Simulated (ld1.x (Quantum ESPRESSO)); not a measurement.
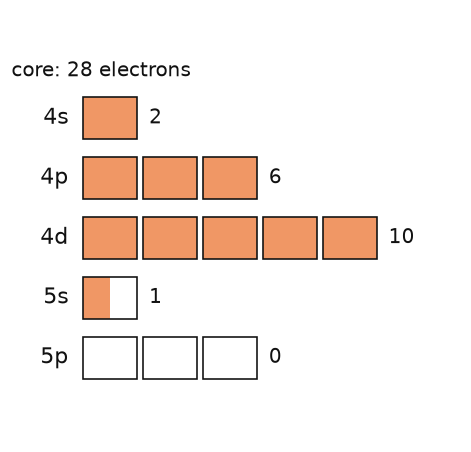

Figure 1. The valence shells of the reference configuration: a box for each of the 2l + 1 orbitals, shaded by the share of the shell that is filled, with the electron count at the right.

Pseudopotential generation: Ag (part 1 of 2)

Silver (Ag, Z = 47), core [Ar] 3d10, reference valence 4s2 4p6 4d10 5s1 5p0, valence charge 19. Computed at this level: ultrasoft potential, PBEsol, scalar-relativistic, made with ld1.x (Quantum ESPRESSO) 7.5.

### The input
```
 &input
   title='Ag', zed=47., rel=1, dft='PBESOL', iswitch=3,
   config='[Kr] 4d10 5s1 5p0',
   nld=3, rlderiv=2.30, eminld=-9.0, emaxld=5.0, deld=0.04
 /
 &inputp
   pseudotype=3, tm=.true., lloc=-1, rcloc=1.30,
   nlcc=.true., new_core_ps=.true.,
   which_augfun='PSQ', rmatch_augfun_nc=.true.,
   file_pseudopw='Ag.UPF', file_wfcaegen='ae.wfc', file_wfcncgen='nc.wfc', file_beta='beta', file_chi='chi', file_wfcusgen='us.wfc'
 /
6
4S  1  0   2.00   0.00  1.00  1.06  0.0
5S  2  0   1.00   0.00  1.00  1.06  0.0
4P  2  1   6.00   0.00  1.35  1.70  0.0
5P  3  1   0.00   0.00  1.35  1.70  0.0
4D  3  2  10.00   0.00  1.75  2.10  0.0
4D  3  2   0.00  -0.25  1.75  2.10  0.0
 &test
   configts(1)='4s2 4p6 4d10 5s1 5p0'
 /
```

### Input of the test run
```
 &input
   title='Ag', zed=47., rel=1, dft='PBESOL', iswitch=2,
   config='[Kr] 4d10 5s1 5p0'
 /
 &test
   file_pseudo='Ag.UPF', nconf=8,
   configts(1)='4s2 4p6 4d10 5s1 5p0',
   configts(2)='4s2 4p6 4d10 5s0 5p0',
   configts(3)='4s2 4p6 4d9 5s0 5p0',
   configts(4)='4s2 4p6 4d8 5s0 5p0',
   configts(5)='4s2 4p6 4d9 5s1 5p0',
   configts(6)='4s2 4p6 4d7 5s0 5p0',
   configts(7)='4s2 4p5 4d10 5s1 5p0',
   configts(8)='4s1 4p6 4d10 5s1 5p0'
 /
```

Launched with:
```bash
ld1.x < Ag.in > Ag.out
```

### Log
```
     Program LD1 v.7.5
     --------------------------- All-electron run ----------------------------

     Ag
     scalar relativistic calculation

     atomic number is 47.00
     dft =PBESOL   lsd =0 sic =0 latt =0  beta=0.20 tr2=1.0E-14
     Exchange-correlation= PBESOL
                           (   1   4  10   8   0   0   0)
     mesh =1237 r(mesh) =  99.46963 a.u. xmin = -7.00 dx = 0.01250
     1 Ry =  13.60569312 eV, c = 137.03599908

     n l     nl                  e(Ry)          e(Ha)          e(eV)
     1 0     1S 1( 2.00)     -1860.7139      -930.3570    -25316.3028
     2 0     2S 1( 2.00)      -273.9810      -136.9905     -3727.7009
     2 1     2P 1( 6.00)      -245.7977      -122.8988     -3344.2476
     3 0     3S 1( 2.00)       -50.2097       -25.1048      -683.1372
     3 1     3P 1( 6.00)       -40.9546       -20.4773      -557.2152
     4 0     4S 1( 2.00)        -6.9800        -3.4900       -94.9679
     4 1     4P 1( 6.00)        -4.3006        -2.1503       -58.5130
     3 2     3D 1(10.00)       -26.3487       -13.1744      -358.4925
     4 2     4D 1(10.00)        -0.5478        -0.2739        -7.4526
     5 0     5S 1( 1.00)        -0.3249        -0.1624        -4.4204
     5 1     5P 1( 0.00)        -0.0491        -0.0246        -0.6684

     final scf error:  4.2E-15 reached in  26 iterations

     Etot =  -10627.010055 Ry,   -5313.505027 Ha, -144587.837622 eV

     Ekin =   11039.570900 Ry,    5519.785450 Ha,  150201.013873 eV
     Encl =  -25693.276698 Ry,  -12846.638349 Ha, -349574.838074 eV
     Eh   =    4319.743760 Ry,    2159.871880 Ha,   58773.107973 eV
     Exc  =    -293.048017 Ry,    -146.524009 Ha,   -3987.121395 eV

     normalization and overlap integrals

     s(1S/1S) =  1.000000  <r> =   0.0311  <r2> =    0.0013  r(max) =   0.0202
     s(2S/2S) =  1.000000  <r> =   0.1350  <r2> =    0.0215  r(max) =   0.1136
     s(2P/2P) =  1.000000  <r> =   0.1177  <r2> =    0.0169  r(max) =   0.0907
     s(3S/3S) =  1.000000  <r> =   0.3688  <r2> =    0.1556  r(max) =   0.3328
     s(3P/3P) =  1.000000  <r> =   0.3678  <r2> =    0.1571  r(max) =   0.3246
     s(4S/4S) =  1.000000  <r> =   0.9118  <r2> =    0.9430  r(max) =   0.8186
     s(4P/4P) =  1.000000  <r> =   1.0010  <r2> =    1.1503  r(max) =   0.8714
     s(3D/3D) =  1.000000  <r> =   0.3459  <r2> =    0.1426  r(max) =   0.2725
     s(4D/4D) =  1.000000  <r> =   1.4189  <r2> =    2.5100  r(max) =   1.0381
     s(5S/5S) =  1.000000  <r> =   3.1342  <r2> =   11.4663  r(max) =   2.4902
     s(5P/5P) =  1.000000  <r> =   5.3545  <r2> =   35.4286  r(max) =   3.7616

     ------------------------ End of All-electron run ------------------------

     --------------------- Generating US pseudopotential ---------------------

      Generating local potential from pseudized AE potential:
      Matching radius rcloc =   1.3000

      Local pseudo, rcloc= 1.316 Estimated cut-off energy=    14.68 Ry

      Computing core charge for nlcc:

       r > 0.59 : true rho core
      Core charge pseudized with two Bessel functions
      Integrated core pseudo-charge :  17.24
      Wfc-us  4S rcutus= 1.051  Estimated cut-off energy=    44.91 Ry
      Wfc-us  5S rcutus= 1.051  Estimated cut-off energy=    64.41 Ry
      Wfc-us  4P rcutus= 1.690  Estimated cut-off energy=    30.16 Ry
      Wfc-us  5P rcutus= 1.690  Estimated cut-off energy=    56.08 Ry
      Wfc-us  4D rcutus= 2.117  Estimated cut-off energy=    26.34 Ry
      Wfc-us  4D rcutus= 2.117  Estimated cut-off energy=    29.77 Ry

     Q pseudized with Bessel functions
     Expected ecutrho=     262.2481 due to l1=  0   l2=  2

     ------------------- End of pseudopotential generation -------------------

     --------------------------- All-electron run ----------------------------

     Ag
     scalar relativistic calculation

     atomic number is 47.00
     dft =PBESOL   lsd =0 sic =0 latt =0  beta=0.20 tr2=1.0E-14
     Exchange-correlation= PBESOL
                           (   1   4  10   8   0   0   0)
     mesh =1237 r(mesh) =  99.46963 a.u. xmin = -7.00 dx = 0.01250
     1 Ry =  13.60569312 eV, c = 137.03599908

     n l     nl                  e(Ry)          e(Ha)          e(eV)
     1 0     1S 1( 2.00)     -1860.7139      -930.3570    -25316.3028
     2 0     2S 1( 2.00)      -273.9810      -136.9905     -3727.7009
     2 1     2P 1( 6.00)      -245.7977      -122.8988     -3344.2476
     3 0     3S 1( 2.00)       -50.2097       -25.1048      -683.1372
     3 1     3P 1( 6.00)       -40.9546       -20.4773      -557.2152
     4 0     4S 1( 2.00)        -6.9800        -3.4900       -94.9679
     4 1     4P 1( 6.00)        -4.3006        -2.1503       -58.5130
     3 2     3D 1(10.00)       -26.3487       -13.1744      -358.4925
     4 2     4D 1(10.00)        -0.5478        -0.2739        -7.4526
     5 0     5S 1( 1.00)        -0.3249        -0.1624        -4.4204
     5 1     5P 1( 0.00)        -0.0491        -0.0246        -0.6684

     final scf error:  4.2E-15 reached in  26 iterations

     Etot =  -10627.010055 Ry,   -5313.505027 Ha, -144587.837622 eV

     Ekin =   11039.570900 Ry,    5519.785450 Ha,  150201.013873 eV
     Encl =  -25693.276698 Ry,  -12846.638349 Ha, -349574.838074 eV
     Eh   =    4319.743760 Ry,    2159.871880 Ha,   58773.107973 eV
     Exc  =    -293.048017 Ry,    -146.524009 Ha,   -3987.121395 eV

     normalization and overlap integrals

     s(1S/1S) =  1.000000  <r> =   0.0311  <r2> =    0.0013  r(max) =   0.0202
     s(2S/2S) =  1.000000  <r> =   0.1350  <r2> =    0.0215  r(max) =   0.1136
     s(2P/2P) =  1.000000  <r> =   0.1177  <r2> =    0.0169  r(max) =   0.0907
     s(3S/3S) =  1.000000  <r> =   0.3688  <r2> =    0.1556  r(max) =   0.3328
     s(3P/3P) =  1.000000  <r> =   0.3678  <r2> =    0.1571  r(max) =   0.3246
     s(4S/4S) =  1.000000  <r> =   0.9118  <r2> =    0.9430  r(max) =   0.8186
     s(4P/4P) =  1.000000  <r> =   1.0010  <r2> =    1.1503  r(max) =   0.8714
     s(3D/3D) =  1.000000  <r> =   0.3459  <r2> =    0.1426  r(max) =   0.2725
     s(4D/4D) =  1.000000  <r> =   1.4189  <r2> =    2.5100  r(max) =   1.0381
     s(5S/5S) =  1.000000  <r> =   3.1342  <r2> =   11.4663  r(max) =   2.4902
     s(5P/5P) =  1.000000  <r> =   5.3545  <r2> =   35.4286  r(max) =   3.7616

     ------------------------ End of All-electron run ------------------------

     Computing logarithmic derivative in   2.29589
     Computing logarithmic derivative in   2.29589
     Computing the partial wave expansion
     R is outside the sphere for l=    0 j= 0.00
     R is outside the sphere for l=    0 j= 0.00
     R is outside the sphere for l=    1 j= 0.00
     R is outside the sphere for l=    1 j= 0.00
     R is outside the sphere for l=    2 j= 0.00
     R is outside the sphere for l=    2 j= 0.00

     ---------------------- Testing the pseudopotential ----------------------

     Ag
     scalar relativistic calculation

     atomic number is 47.00   valence charge is 19.00
     dft =PBESOL   lsd =0 sic =0 latt =0  beta=0.20 tr2=1.0E-14
     mesh =1237 r(mesh) =  99.46963 xmin = -7.00 dx = 0.01250

     n l     nl             e AE (Ry)        e PS (Ry)    De AE-PS (Ry)
     1 0     4S   1( 2.00)       -6.98002       -6.97998       -0.00003
     2 1     4P   1( 6.00)       -4.30063       -4.30060       -0.00003
     3 2     4D   1(10.00)       -0.54776       -0.54774       -0.00002
     2 0     5S   1( 1.00)       -0.32490       -0.32488       -0.00001
     3 1     5P   1( 0.00)       -0.04913       -0.04913       -0.00000

     eps = 2.6E-17  iter =  6

     Etot =  -10627.010055 Ry,   -5313.505027 Ha, -144587.837622 eV
     Etotps =  -377.487447 Ry,    -188.743724 Ha,   -5135.978368 eV

     Ekin =      57.799164 Ry,      28.899582 Ha,     786.397683 eV
     Encl =    -645.430456 Ry,    -322.715228 Ha,   -8781.528720 eV
     Ehrt =     257.778964 Ry,     128.889482 Ha,    3507.261484 eV
     Ecxc =    -114.304085 Ry,     -57.152043 Ha,   -1555.186305 eV
     (Ecc =     -81.556558 Ry,     -40.778279 Ha,   -1109.633496 eV)
     Epseu=      66.668966 Ry,      33.334483 Ha,     907.077491 eV

     ---------------------- End of pseudopotential test ----------------------
```

### Output of the test run (extracts)
```
     ---------------------- Testing the pseudopotential ----------------------

     Ag
     scalar relativistic calculation

     atomic number is 47.00   valence charge is 19.00
     dft =PBESOL   lsd =0 sic =0 latt =0  beta=0.20 tr2=1.0E-14
     mesh =1237 r(mesh) =  99.46963 xmin = -7.00 dx = 0.01250

     n l     nl             e AE (Ry)        e PS (Ry)    De AE-PS (Ry)
     1 0     4S   1( 2.00)       -6.98002       -6.97998       -0.00003
     2 1     4P   1( 6.00)       -4.30063       -4.30060       -0.00003
     3 2     4D   1(10.00)       -0.54776       -0.54774       -0.00002
     2 0     5S   1( 1.00)       -0.32490       -0.32488       -0.00001
     3 1     5P   1( 0.00)       -0.04913       -0.04913       -0.00000

     eps = 9.3E-17  iter =  6

     Etot =  -10627.010055 Ry,   -5313.505027 Ha, -144587.837622 eV
     Etotps =  -377.487447 Ry,    -188.743724 Ha,   -5135.978367 eV

     Ekin =      57.799164 Ry,      28.899582 Ha,     786.397683 eV
     Encl =    -645.430456 Ry,    -322.715228 Ha,   -8781.528718 eV
     Ehrt =     257.778964 Ry,     128.889482 Ha,    3507.261483 eV
     Ecxc =    -114.304085 Ry,     -57.152043 Ha,   -1555.186305 eV
     (Ecc =     -81.556558 Ry,     -40.778279 Ha,   -1109.633496 eV)
     Epseu=      66.668966 Ry,      33.334483 Ha,     907.077491 eV

     ---------------------- End of pseudopotential test ----------------------

     ---------------------- Testing the pseudopotential ----------------------

     Ag
     scalar relativistic calculation

     atomic number is 47.00   valence charge is 19.00
     dft =PBESOL   lsd =0 sic =0 latt =0  beta=0.20 tr2=1.0E-14
     mesh =1237 r(mesh) =  99.46963 xmin = -7.00 dx = 0.01250

     n l     nl             e AE (Ry)        e PS (Ry)    De AE-PS (Ry)
     1 0     4S   1( 2.00)       -7.58383       -7.58573        0.00190
     2 1     4P   1( 6.00)       -4.90698       -4.90864        0.00166
     3 2     4D   1(10.00)       -1.14970       -1.15054        0.00085
     2 0     5S   1( 0.00)       -0.82558       -0.82572        0.00014
     3 1     5P   1( 0.00)       -0.45342       -0.45385        0.00044

     eps = 8.5E-15  iter = 10

     Etot =  -10626.440783 Ry,   -5313.220392 Ha, -144580.092288 eV
     Etotps =  -376.918044 Ry,    -188.459022 Ha,   -5128.231242 eV
     dEtot_ae =       0.569272 Ry
     dEtot_ps =       0.569403 Ry,   Delta E=      -0.000132 Ry

     Ekin =      56.854472 Ry,      28.427236 Ha,     773.544502 eV
     Encl =    -634.060932 Ry,    -317.030466 Ha,   -8626.838461 eV
     Ehrt =     246.535148 Ry,     123.267574 Ha,    3354.281563 eV
     Ecxc =    -113.990583 Ry,     -56.995291 Ha,   -1550.920886 eV
     (Ecc =     -81.556558 Ry,     -40.778279 Ha,   -1109.633496 eV)
     Epseu=      67.743850 Ry,      33.871925 Ha,     921.702041 eV

     ---------------------- End of pseudopotential test ----------------------

     ---------------------- Testing the pseudopotential ----------------------

     Ag
     scalar relativistic calculation

     atomic number is 47.00   valence charge is 19.00
     dft =PBESOL   lsd =0 sic =0 latt =0  beta=0.20 tr2=1.0E-14
     mesh =1237 r(mesh) =  99.46963 xmin = -7.00 dx = 0.01250

     n l     nl             e AE (Ry)        e PS (Ry)    De AE-PS (Ry)
     1 0     4S   1( 2.00)       -8.63571       -8.63200       -0.00371
     2 1     4P   1( 6.00)       -5.94656       -5.94403       -0.00253
     3 2     4D   1( 9.00)       -2.12305       -2.12192       -0.00113
     2 0     5S   1( 0.00)       -1.52198       -1.52326        0.00127
     3 1     5P   1( 0.00)       -1.04282       -1.04694        0.00412

     eps = 6.1E-15  iter =  9

     Etot =  -10624.815478 Ry,   -5312.407739 Ha, -144557.978885 eV
     Etotps =  -375.292402 Ry,    -187.646201 Ha,   -5106.113253 eV
     dEtot_ae =       2.194577 Ry
     dEtot_ps =       2.195045 Ry,   Delta E=      -0.000469 Ry

     Ekin =      56.131065 Ry,      28.065532 Ha,     763.702038 eV
     Encl =    -613.982387 Ry,    -306.991194 Ha,   -8353.655941 eV
     Ehrt =     228.687984 Ry,     114.343992 Ha,    3111.458535 eV
     Ecxc =    -113.080951 Ry,     -56.540475 Ha,   -1538.544716 eV
     (Ecc =     -81.556558 Ry,     -40.778279 Ha,   -1109.633496 eV)
     Epseu=      66.951887 Ry,      33.475944 Ha,     910.926830 eV

     ---------------------- End of pseudopotential test ----------------------
```

(Continued in part 2.) Outcome of the run: generated, but the overlap operator is not positive, so unusable.

Run time: the run behind this needed 2.4 s (wall time) on one thread (processor not recorded).
